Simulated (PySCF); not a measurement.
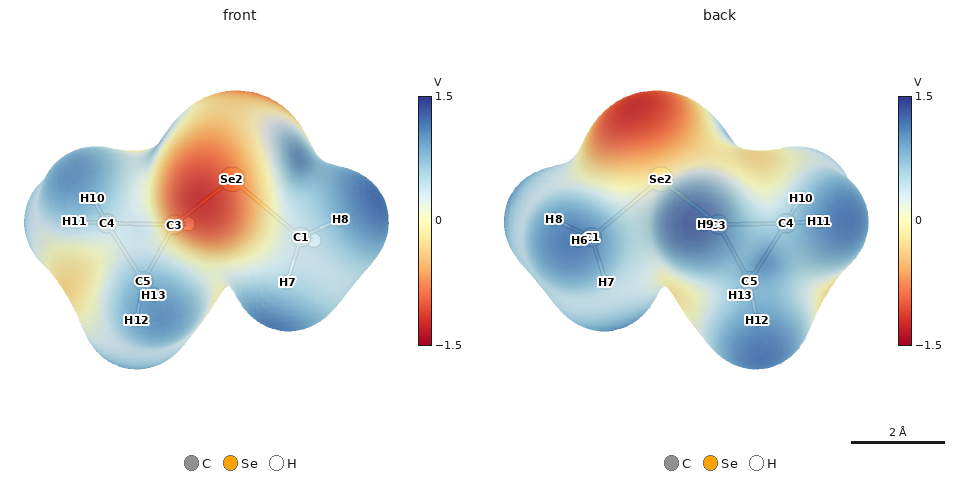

Figure 1: C4H8Se (SMILES C[Se]C1CC1). The electrostatic potential painted on the density surface at 0.004 e/bohr³, seen from the front and from behind; the colour scale runs from red (negative) to blue (positive).

Geometry: GFN2-xTB.

Computed with PBE0/def2-SVPD, SCF density, gas phase in PySCF.

```xyz
13

C     2.3010   -0.2593   -0.1066
Se    0.9520   -0.4971    1.2888
C    -0.4560    0.5015    0.3994
C    -1.8796    0.0803    0.5770
C    -1.1977   -0.1312   -0.7366
H     2.4984    0.8023   -0.2343
H     1.9338   -0.6926   -1.0335
H     3.2027   -0.7710    0.2175
H    -0.2330    1.5612    0.3509
H    -2.0767   -0.7898    1.1863
H    -2.6328    0.8503    0.6584
H    -1.4753    0.4903   -1.5753
H    -0.9412   -1.1443   -1.0096
```

**Which sites attract a positive test charge, and which a negative one?**

A positive charge is drawn to the negative regions and a negative charge to the positive ones. The most negative region (about −1.3 V) lies over Se2, the most positive (about +1.2 V) over H8, H9, H11 and H12.

The TDDFT PBE0/def2-SVPD run behind this (13 atoms in its input) took 63 s of wall time on one thread (processor not recorded).
